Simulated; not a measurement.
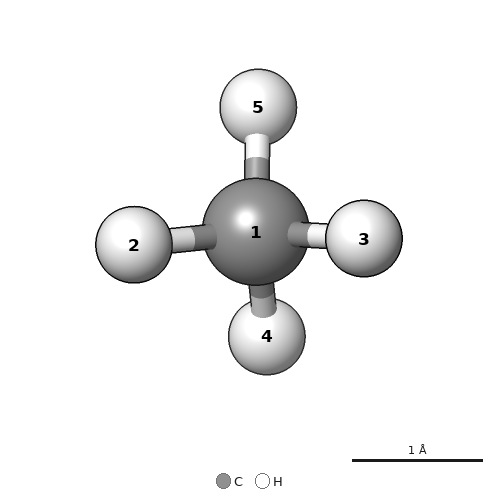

Orthographic view with a scale bar. The geometry was computed by an optimisation with PBE0-D4/def2-TZVP.

Give an XYZ file in the frame of the picture: x to the right, y up, z towards the viewer, origin at the mean of the atomic positions.

```xyz
5
CH4
C    0.00   0.00   0.00
H   -0.94  -0.10   0.55
H    0.83  -0.05   0.70
H    0.09  -0.81  -0.73
H    0.02   0.96  -0.52
```

Cost: the PBE0-D4/def2-TZVP relaxation behind this (5 atoms in its input) needed 0.45 s on 8 threads of Arm Neoverse V2. The host was shared, and the program was a development build.
